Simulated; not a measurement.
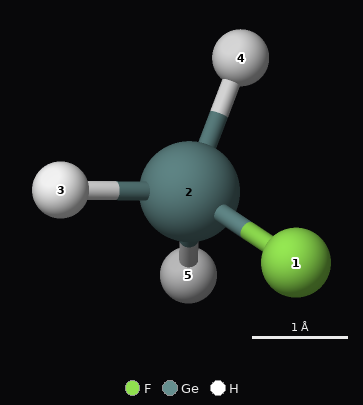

**Figure 1.** The input geometry (ball-and-stick view, seen at a tilt; atoms are numbered from 1 in the order of the input). Sticks mark near contacts. Bond lengths as drawn: F–Ge 1.74 Å and Ge–H 1.53 Å.

**GeH₃F: single-point calculation**

GeH₃F, multiplicity 3, SMILES [F][GeH3], computed with wB97X/aug-cc-pVDZ, UKS.

The run did not end well. The geometry is that of the parent species in another charge or spin state. The geometry comes from this level: PBE0-D4/def2-TZVP.

Log
```
Functional definition: wB97X
  name "wB97X"
  parameter omega = 0.3/bohr
  parameter cx = 0.157706
  parameter cx1 = 0.726479
  parameter cx2 = 1.04760
  parameter cx3 = -5.70635
  parameter cx4 = 13.2794
  parameter css1 = -4.33879
  parameter css2 = 18.2308
  parameter css3 = -31.7430
  parameter css4 = 17.2901
  parameter cos1 = 2.37031
  parameter cos2 = -11.3995
  parameter cos3 = 6.58405
  parameter cos4 = -3.78132
  exchange = spin_sum(e_x_unif_sr(omega)*poly(b97_u_x, 1 - cx, cx1, cx2, cx3, cx4)) + cx*exact_x_sr(omega)
      + exact_x_lr(omega)
  correlation = spin_sum(e_c_pw_same_spin*poly(b97_u_same, 1, css1, css2, css3, css4))
      + integral(e_c_pw_opposite_spin*poly(b97_u_opposite, 1, cos1, cos2, cos3, cos4))
1740 factors; integrals over basis functions are off by at most 4.5e-9 eV
391 factors; integrals over basis functions are off by at most 2.2e-9 eV
mean field evaluation 1: about -59274.4005 eV, gradient 2.4e1 eV
mean field evaluation 2: about -59269.8862 eV, gradient 4.6e1 eV
mean field evaluation 4: about -59276.8843 eV, gradient 8.3e-1 eV
mean field evaluation 8: about -59276.9434 eV, gradient 1.8e-1 eV
mean field evaluation 16: about -59276.9507 eV, gradient 1.7e-2 eV
mean field evaluation 32: about -59276.9508 eV, gradient 7.2e-4 eV
```

This output came from the following input.

The input
```yaml
crystal:
  periodic: [false, false, false]
  atoms:
    - {symbol: F, position_ang: [-1.046500, 0.474300, 1.162200]}
    - {symbol: Ge, position_ang: [0.068200, -0.041600, -0.072800]}
    - {symbol: H, position_ang: [1.331000, -0.512000, 0.658600]}
    - {symbol: H, position_ang: [-0.627800, -1.178000, -0.831200]}
    - {symbol: H, position_ang: [0.325100, 1.183600, -0.958100]}
basis:
  gaussian:
    orbitals: aug-cc-pVDZ
total_charge: 0
magnetization:
  spin_polarized: true
  initial_magnetization: 2
hamiltonian:
  xc: {name: wB97X}
accuracy: high
output: {orbitals: {seedname: orbitals}}
```

Launched with:
```bash
dft run in.yaml --threads 1 --pin off --max-ram 3480MiB --events-out events.jsonl --progress --plain --runs-dir runs
```

What the run reported

- outcome: stopped at the time limit
- hardware: 1 thread of Arm Neoverse V2, 24 GiB of memory available, shared host
- wall time: 3.2 min
- peak memory: 0.76 GiB

Diagnosis

The run was cut off by its time limit, so the output is incomplete.
